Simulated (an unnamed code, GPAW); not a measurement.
# A 7-layer slab of Zr(0001): work function by functional and basis, part 2 of 3

How far do functional and basis move the work function of a 7-layer slab of Zr(0001)?

GPAW 26.7.0 and the unnamed code; unnamed-code plane waves; slab in vacuum with a dipole correction, relaxation (the session's first sound run).

So far: Starting point; Relaxation.

## 2. Relaxation (continued)

The valence density, planar mean oscillates, so the rows of the table below give means over windows of 2.53 Å about each position, cut where the curve ends. Its maxima inside the range that stand out by 2 % of the span (Å: e/Å³): 9.1: 0.957, 11.6: 0.956, 14.1: 0.961, 16.8: 0.959, 19.3: 0.963, 22.0: 0.957, 24.4: 0.962. Its minima: 10.3: 0.175, 12.9: 0.174, 15.5: 0.168, 18.0: 0.171, 20.7: 0.161, 23.2: 0.200.

Table of valence density, planar mean by z; means over each step:

```csv
z (Å),"valence density, planar mean (e/Å³)"
3.79,5.6e-5
6.33,0.0116
8.86,0.501
11.39,0.522
13.92,0.521
16.45,0.520
18.98,0.519
21.51,0.515
24.04,0.531
26.57,0.0336
29.10,1.7e-4
31.63,0
```

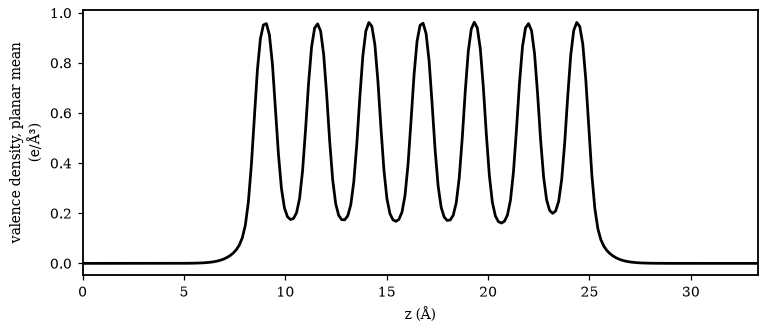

Valence density, planar mean, plotted against z.

The relaxation lowered the energy of the cell by 0.0404 eV.

## 3. Plane waves, PBE

With the geometry fixed, the planar mean of the potential gives the vacuum level on each side.

This step: GPAW, PAW setups; slab in vacuum (GPAW 26.7.0).

The input, run.py:

```python
import json
import numpy as np
from ase import Atoms
from gpaw import GPAW, PW

slab = Atoms(
    ['Zr', 'Zr', 'Zr', 'Zr', 'Zr', 'Zr', 'Zr'],
    positions=[
        [0.00000, 0.00000, 9.00000],
        [3.23000, 1.86484, 11.57269],
        [0.00000, 0.00000, 14.14539],
        [3.23000, 1.86484, 16.74362],
        [0.00000, 0.00000, 19.32565],
        [3.23000, 1.86484, 21.97003],
        [-0.00000, 0.00000, 24.40475]],
    cell=[[3.23, 0.0, 0.0], [1.615, 2.79726, 0.0], [0.0, 0.0, 33.43617]],
    pbc=[True, True, False])

slab.calc = GPAW(mode=PW(400), xc='PBE', kpts={'size': (11, 11, 1), 'gamma': True},
                 occupations={'name': 'fermi-dirac', 'width': 0.1}, nbands='160%',
                 convergence={'density': 1e-05}, maxiter=200,
                 poissonsolver={'dipolelayer': 'xy'},
                 symmetry={'tolerance': 1e-3}, txt='slab.txt')
result = {}
energy = slab.get_potential_energy()
fermi = slab.calc.get_fermi_level()
v = slab.calc.get_electrostatic_potential().mean((0, 1)) - fermi
n = slab.calc.get_pseudo_density().mean((0, 1))
L = slab.cell[2, 2]
z = np.arange(len(v)) * L / len(v)
low, high = slab.positions[:, 2].min(), slab.positions[:, 2].max()
below, above = np.interp([low - 6.8, high + 6.8], z, v)
slopes = [np.interp(x, z, np.gradient(v, z)) for x in (low - 6.8, high + 6.8)]
eps = np.array([[slab.calc.get_eigenvalues(k, s) for k in range(len(slab.calc.get_ibz_k_points()))]
                for s in range(slab.calc.get_number_of_spins())]) - fermi
top, bottom = eps[eps < 0].max(), eps[eps > 0].min()
dipole = slab.get_dipole_moment()[2]
print(f'energy {energy:.4f} eV, Fermi level {fermi:.4f} eV, dipole {dipole:.5f} e A')
print(f'potential 6.8 A off the faces, from the Fermi level: lower {below:.4f} eV, upper {above:.4f} eV')
print(f'slope of the potential there: lower {slopes[0]:.5f}, upper {slopes[1]:.5f} eV/A')
print(f'nearest levels on the mesh: {top:.4f} and {bottom:.4f} eV')
print('magnetic moment', round(slab.get_magnetic_moment(), 3))
result.update(energy=energy, fermi=fermi, dipole=dipole, below=below, above=above, slopes=slopes, edges=[top, bottom],
              z=z.tolist(), v=v.tolist(), n=n.tolist(), positions=slab.positions.tolist(),
              forces=slab.get_forces(apply_constraint=False).tolist(), moments=slab.get_magnetic_moments().tolist())
json.dump(result, open('result.json', 'w'))
```

On the command line:

```sh
> OMP_NUM_THREADS=1 OPENBLAS_NUM_THREADS=1 python run.py
```

Numbers of over 12 decimals in the logs are rounded to 6 here.

The program printed:

```text
energy -49.5601 eV, Fermi level 3.2221 eV, dipole 0.00153 e A
potential 6.8 A off the faces, from the Fermi level: lower 4.2010 eV, upper 4.1704 eV
slope of the potential there: lower -0.00015, upper 0.00014 eV/A
nearest levels on the mesh: -0.0067 and 0.0021 eV
magnetic moment 0.0
```

This step gave:

```
dipole along the normal                    : 0.001533 e·Å
levels nearest the Fermi level on the mesh : -0.006668, 0.002132 eV from the Fermi level
upper work function                        : 4.170 eV
lower work function                        : 4.201 eV
```

The electrostatic potential energy of an electron (without an applied field's), less the Fermi level, planar mean oscillates, so the rows of the table below give means over windows of 2.61 Å about each position, cut where the curve ends. Its maxima inside the range that stand out by 2 % of the span (Å: eV): 10.2: -0.128, 12.9: -0.296, 15.5: -0.208, 18.1: -0.313, 20.7: 0.0447, 23.2: -0.949. Its minima: 9.0: -22.4, 11.6: -22.3, 14.1: -22.1, 16.7: -22.3, 19.3: -22.3, 21.9: -22.2, 24.5: -22.3.

Table of electrostatic potential energy of an electron (without an applied field's), less the Fermi level, planar mean by z; means over each step:

```csv
z (Å),"electrostatic potential energy of an electron (without an applied field's), less the Fermi level, planar mean (eV)"
1.30,4.20
3.92,4.20
6.53,3.39
9.14,-9.32
11.75,-9.23
14.36,-9.20
16.97,-9.30
19.58,-9.17
22.19,-9.39
24.80,-8.90
27.41,3.90
30.02,4.17
32.63,4.17
```

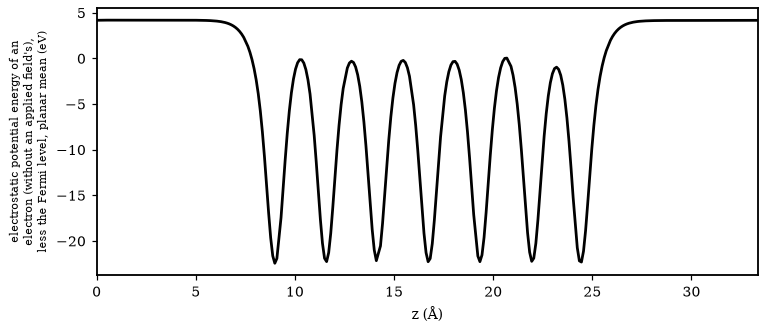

Electrostatic potential energy of an electron (without an applied field's), less the Fermi level, planar mean against z.

The pseudo valence density, planar mean oscillates, so the rows of the table below give means over windows of 2.51 Å about each position, cut where the curve ends. Its maxima inside the range that stand out by 2 % of the span (Å: e/Å³): 9.0: 1.19, 11.5: 1.16, 14.2: 1.17, 16.7: 1.19, 19.2: 1.15, 21.9: 1.19, 24.5: 1.19. Its minima: 10.2: 0.175, 13.0: 0.176, 15.5: 0.168, 18.0: 0.172, 20.7: 0.161, 23.2: 0.200.

Table of pseudo valence density, planar mean by z; means over each step:

```csv
z (Å),"pseudo valence density, planar mean (e/Å³)"
3.76,5.3e-5
6.27,0.0105
8.79,0.500
11.29,0.524
13.80,0.523
16.31,0.521
18.82,0.520
21.33,0.511
23.84,0.540
26.35,0.0532
28.86,2.9e-4
31.37,0
```

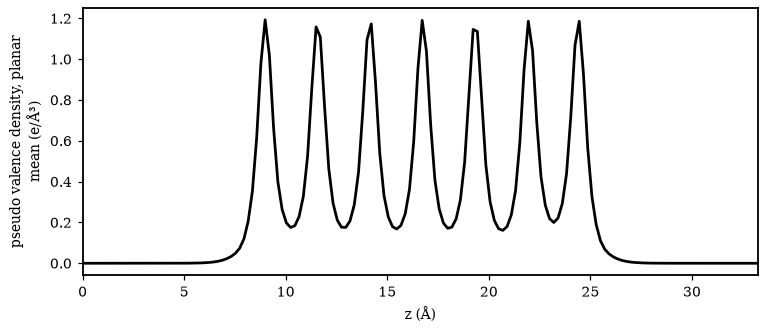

Pseudo valence density, planar mean, plotted against z.

Force by atom:

```csv
atom,x (eV/Å),y (eV/Å),z (eV/Å),size
Zr1,0.000,0.000,0.451,0.451
Zr2,0.000,0.000,-0.569,0.569
Zr3,0.000,0.000,0.133,0.133
Zr4,0.000,0.000,0.003,0.003
Zr5,0.000,0.000,-0.003,0.003
Zr6,0.000,0.000,0.020,0.020
Zr7,0.000,0.000,-0.036,0.036
```

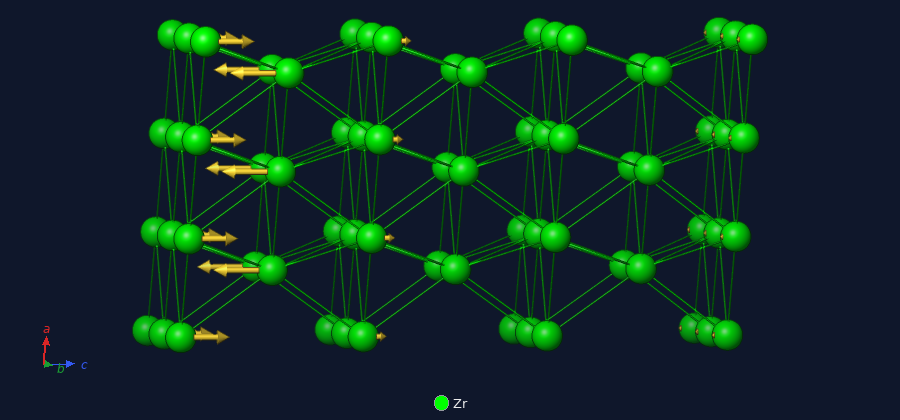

Force as arrows, the longest 0.569 eV/Å. 3×2×1 cells are drawn. Some periodic images of atoms are drawn too.

The potential is flat to 1.5e-4 eV/Å where it is read, so the vacuum is wide enough. The geometry is the other program's minimum; here the largest force on a free atom is 0.036 eV/Å.

## 4. Self-consistent run: xc = "vdW-DF2"

The same geometry under vdW-DF2, to see how far the functional moves the levels against the vacuum (the van der Waals functionals take revPBE setups).

run.py: that of step 3 with these lines changed.

```diff
@@ -18,3 +18,3 @@
 
-slab.calc = GPAW(mode=PW(400), xc='PBE', kpts={'size': (11, 11, 1), 'gamma': True},
+slab.calc = GPAW(mode=PW(400), xc='vdW-DF2', kpts={'size': (11, 11, 1), 'gamma': True},
                  occupations={'name': 'fermi-dirac', 'width': 0.1}, nbands='160%',
```

The program printed:

```text
energy -596.8295 eV, Fermi level 3.1857 eV, dipole 0.00224 e A
potential 6.8 A off the faces, from the Fermi level: lower 4.4715 eV, upper 4.4267 eV
slope of the potential there: lower -0.00018, upper 0.00017 eV/A
nearest levels on the mesh: -0.0073 and 0.0030 eV
magnetic moment 0.0
```

This step gave:

* dipole along the normal: 0.002244 e·Å
* levels nearest the Fermi level on the mesh: -0.007264, 0.002984 eV from the Fermi level
* upper work function: 4.427 eV
* lower work function: 4.472 eV

The electrostatic potential energy of an electron (without an applied field's), less the Fermi level, planar mean oscillates, so the rows of the table below give means over windows of 2.61 Å about each position, cut where the curve ends. Its maxima inside the range that stand out by 2 % of the span (Å: eV): 10.2: -0.360, 12.9: -0.510, 15.5: -0.421, 18.1: -0.529, 20.7: -0.159, 23.2: -1.20. Its minima: 9.0: -22.5, 11.6: -22.4, 14.1: -22.2, 16.7: -22.4, 19.3: -22.3, 21.9: -22.3, 24.5: -22.4.

Electrostatic potential energy of an electron (without an applied field's), less the Fermi level, planar mean against z; means over each step:

```csv
z (Å),"electrostatic potential energy of an electron (without an applied field's), less the Fermi level, planar mean (eV)"
1.30,4.47
3.92,4.47
6.53,3.56
9.14,-9.42
11.75,-9.38
14.36,-9.35
16.97,-9.44
19.58,-9.31
22.19,-9.55
24.80,-8.95
27.41,4.10
30.02,4.43
32.63,4.43
```

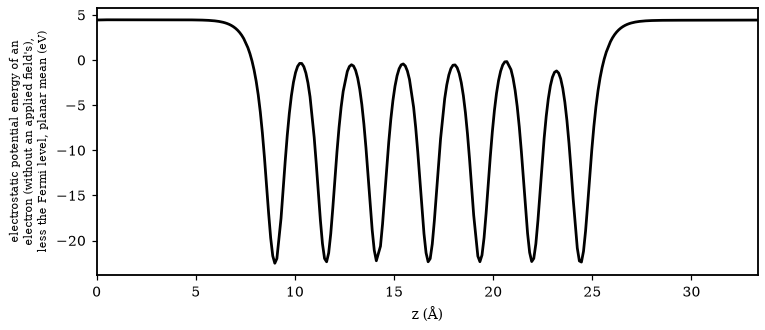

Electrostatic potential energy of an electron (without an applied field's), less the Fermi level, planar mean against z.

The pseudo valence density, planar mean oscillates, so the rows of the table below give means over windows of 2.51 Å about each position, cut where the curve ends. Its maxima inside the range that stand out by 2 % of the span (Å: e/Å³): 9.0: 1.19, 11.5: 1.16, 14.2: 1.17, 16.7: 1.19, 19.2: 1.15, 21.9: 1.19, 24.5: 1.19. Its minima: 10.2: 0.172, 13.0: 0.173, 15.5: 0.165, 18.0: 0.169, 20.7: 0.159, 23.2: 0.196.

The pseudo valence density, planar mean by z; means over each step:

```csv
z (Å),"pseudo valence density, planar mean (e/Å³)"
3.76,7.9e-5
6.27,0.0107
8.79,0.500
11.29,0.524
13.80,0.523
16.31,0.521
18.82,0.520
21.33,0.511
23.84,0.539
26.35,0.0534
28.86,3.8e-4
31.37,1.8e-6
```

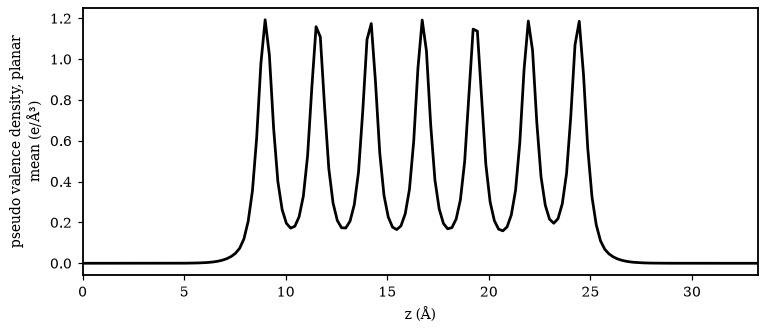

Pseudo valence density, planar mean, plotted against z.

Force by atom:

```csv
atom,x (eV/Å),y (eV/Å),z (eV/Å),size
Zr1,0.000,0.000,0.094,0.094
Zr2,0.000,0.000,-0.545,0.545
Zr3,0.000,0.000,0.136,0.136
Zr4,0.000,0.000,-0.005,0.005
Zr5,0.000,0.000,0.037,0.037
Zr6,0.000,0.000,-0.111,0.111
Zr7,0.000,0.000,0.395,0.395
```

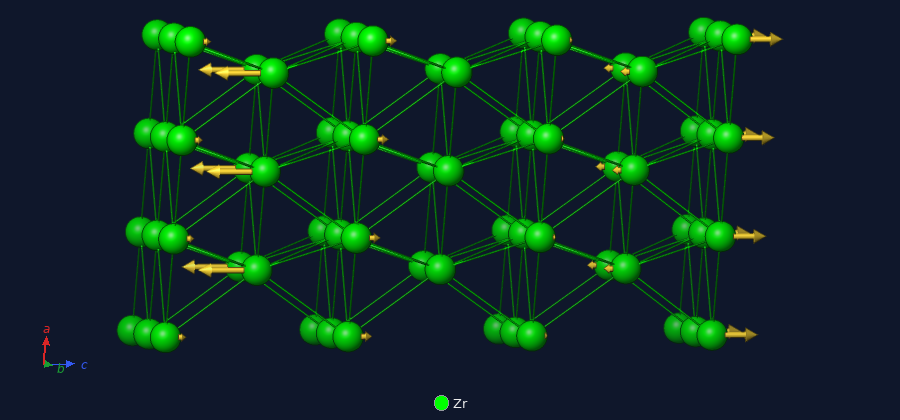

Force as arrows, the longest 0.545 eV/Å. 3×2×1 cells are drawn. Some periodic images of atoms are drawn too.

The upper face's work function is 4.427 eV, against 4.170 eV in the first plane-wave PBE run at this geometry.

## 5. Self-consistent run: xc = "revPBE"

The same geometry under revPBE, to see how far the functional moves the levels against the vacuum.

run.py: that of step 4 with these lines changed.

```diff
@@ -18,3 +18,3 @@
 
-slab.calc = GPAW(mode=PW(400), xc='vdW-DF2', kpts={'size': (11, 11, 1), 'gamma': True},
+slab.calc = GPAW(mode=PW(400), xc='revPBE', kpts={'size': (11, 11, 1), 'gamma': True},
                  occupations={'name': 'fermi-dirac', 'width': 0.1}, nbands='160%',
```

The program printed:

```text
energy -47.3715 eV, Fermi level 3.3015 eV, dipole 0.00125 e A
potential 6.8 A off the faces, from the Fermi level: lower 4.0942 eV, upper 4.0693 eV
slope of the potential there: lower -0.00016, upper 0.00014 eV/A
nearest levels on the mesh: -0.0054 and 0.0001 eV
magnetic moment 0.0
```

This step gave:

* dipole along the normal: 0.001249 e·Å
* levels nearest the Fermi level on the mesh: -0.005410, 1.08e-4 eV from the Fermi level
* upper work function: 4.069 eV
* lower work function: 4.094 eV

The electrostatic potential energy of an electron (without an applied field's), less the Fermi level, planar mean oscillates, so the rows of the table below give means over windows of 2.61 Å about each position, cut where the curve ends. Its maxima inside the range that stand out by 2 % of the span (Å: eV): 10.2: -0.191, 12.9: -0.360, 15.5: -0.271, 18.1: -0.376, 20.7: -0.0189, 23.2: -1.01. Its minima: 9.0: -22.5, 11.6: -22.3, 14.1: -22.2, 16.7: -22.3, 19.3: -22.3, 21.9: -22.3, 24.5: -22.4.

Electrostatic potential energy of an electron (without an applied field's), less the Fermi level, planar mean against z; means over each step:

```csv
z (Å),"electrostatic potential energy of an electron (without an applied field's), less the Fermi level, planar mean (eV)"
1.30,4.09
3.92,4.09
6.53,3.29
9.14,-9.38
11.75,-9.29
14.36,-9.26
16.97,-9.36
19.58,-9.23
22.19,-9.45
24.80,-8.96
27.41,3.80
30.02,4.07
32.63,4.07
```

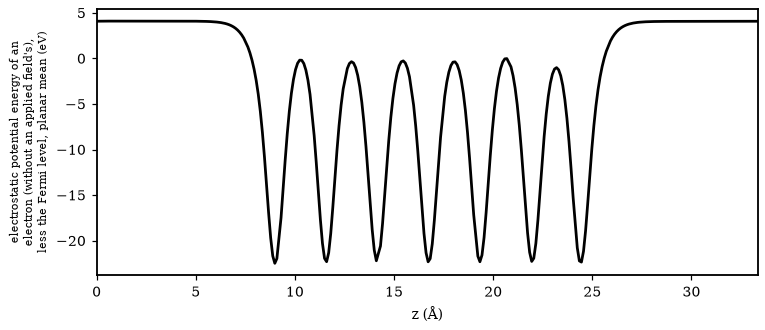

Electrostatic potential energy of an electron (without an applied field's), less the Fermi level, planar mean, plotted against z.

The upper face's work function is 4.069 eV, against 4.170 eV in the first plane-wave PBE run at this geometry.

## 6. Self-consistent run: xc = "RPBE"

The same geometry under RPBE, to see how far the functional moves the levels against the vacuum.

run.py: that of step 5 with these lines changed.

```diff
@@ -18,3 +18,3 @@
 
-slab.calc = GPAW(mode=PW(400), xc='revPBE', kpts={'size': (11, 11, 1), 'gamma': True},
+slab.calc = GPAW(mode=PW(400), xc='RPBE', kpts={'size': (11, 11, 1), 'gamma': True},
                  occupations={'name': 'fermi-dirac', 'width': 0.1}, nbands='160%',
```

The program printed:

```text
energy -46.8836 eV, Fermi level 3.3215 eV, dipole 0.00121 e A
potential 6.8 A off the faces, from the Fermi level: lower 4.0801 eV, upper 4.0560 eV
slope of the potential there: lower -0.00016, upper 0.00014 eV/A
nearest levels on the mesh: -0.0005 and 0.0519 eV
magnetic moment 0.0
```

This step gave:

| Property | Result |
| --- | --- |
| dipole along the normal | 0.001214 e·Å |
| levels nearest the Fermi level on the mesh | -5.00e-4, 0.05186 eV from the Fermi level |
| upper work function | 4.056 eV |
| lower work function | 4.080 eV |

The upper face's work function is 4.056 eV, against 4.170 eV in the first plane-wave PBE run at this geometry.

## 7. OptPBE vdW: xc = "optPBE-vdW"

The same geometry under optPBE-vdW, to see how far the functional moves the levels against the vacuum (the van der Waals functionals take revPBE setups).

run.py: that of step 6 with these lines changed.

```diff
@@ -18,3 +18,3 @@
 
-slab.calc = GPAW(mode=PW(400), xc='RPBE', kpts={'size': (11, 11, 1), 'gamma': True},
+slab.calc = GPAW(mode=PW(400), xc='optPBE-vdW', kpts={'size': (11, 11, 1), 'gamma': True},
                  occupations={'name': 'fermi-dirac', 'width': 0.1}, nbands='160%',
```

The program printed:

```text
energy -141.9642 eV, Fermi level 3.1488 eV, dipole 0.00178 e A
potential 6.8 A off the faces, from the Fermi level: lower 4.3745 eV, upper 4.3390 eV
slope of the potential there: lower -0.00019, upper 0.00017 eV/A
nearest levels on the mesh: -0.0078 and 0.0020 eV
magnetic moment 0.0
```

Numbers from this step:

```yaml
dipole_along_the_normal: 0.001778 e·Å
levels_nearest_the_fermi_level_on_the_mesh: -0.007781, 0.002043 eV from the Fermi level
upper_work_function: 4.339 eV
lower_work_function: 4.374 eV
```

The upper face's work function is 4.339 eV, against 4.170 eV in the first plane-wave PBE run at this geometry.

## 8. Self-consistent run: xc = "LDA"

The same geometry under LDA, to see how far the functional moves the levels against the vacuum.

run.py: that of step 7 with these lines changed.

```diff
@@ -18,3 +18,3 @@
 
-slab.calc = GPAW(mode=PW(400), xc='optPBE-vdW', kpts={'size': (11, 11, 1), 'gamma': True},
+slab.calc = GPAW(mode=PW(400), xc='LDA', kpts={'size': (11, 11, 1), 'gamma': True},
                  occupations={'name': 'fermi-dirac', 'width': 0.1}, nbands='160%',
```

The program printed:

```text
energy -54.6133 eV, Fermi level 2.9875 eV, dipole 0.00171 e A
potential 6.8 A off the faces, from the Fermi level: lower 4.4059 eV, upper 4.3719 eV
slope of the potential there: lower -0.00014, upper 0.00013 eV/A
nearest levels on the mesh: -0.0058 and 0.0068 eV
magnetic moment 0.0
```

Numbers from this step:

```
dipole along the normal                    : 0.001706 e·Å
levels nearest the Fermi level on the mesh : -0.005815, 0.006842 eV from the Fermi level
upper work function                        : 4.372 eV
lower work function                        : 4.406 eV
```

The electrostatic potential energy of an electron (without an applied field's), less the Fermi level, planar mean oscillates, so the rows of the table below give means over windows of 2.61 Å about each position, cut where the curve ends. Its maxima inside the range that stand out by 2 % of the span (Å: eV): 10.2: 0.128, 12.9: -0.0314, 15.5: 0.0520, 18.1: -0.0523, 20.7: 0.306, 23.2: -0.684. Its minima: 9.0: -22.2, 11.6: -22.0, 14.1: -21.9, 16.7: -22.0, 19.3: -22.0, 21.9: -22.0, 24.5: -22.1.

Table of electrostatic potential energy of an electron (without an applied field's), less the Fermi level, planar mean by z; means over each step:

```csv
z (Å),"electrostatic potential energy of an electron (without an applied field's), less the Fermi level, planar mean (eV)"
1.30,4.40
3.92,4.40
6.53,3.60
9.14,-9.07
11.75,-8.97
14.36,-8.94
16.97,-9.03
19.58,-8.90
22.19,-9.13
24.80,-8.65
27.41,4.10
30.02,4.37
32.63,4.37
```

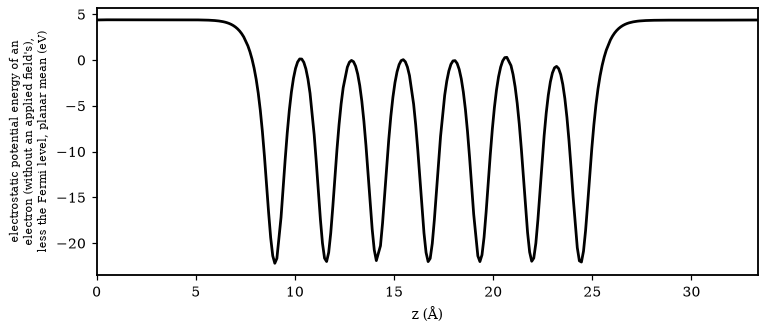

Electrostatic potential energy of an electron (without an applied field's), less the Fermi level, planar mean, plotted against z.

The upper face's work function is 4.372 eV, against 4.170 eV in the first plane-wave PBE run at this geometry.

(Continued in part 3 of 3.)

[Logs are printed without paths, hosts, clocks, repeated set-up lines and the standing remarks that a program may print on its own settings, such as how far it seeks lower states.]

[Hosts, paths, dates, database ids (printed as entryN), source tags and the programs' standing remarks are cut or masked in the printed files.]
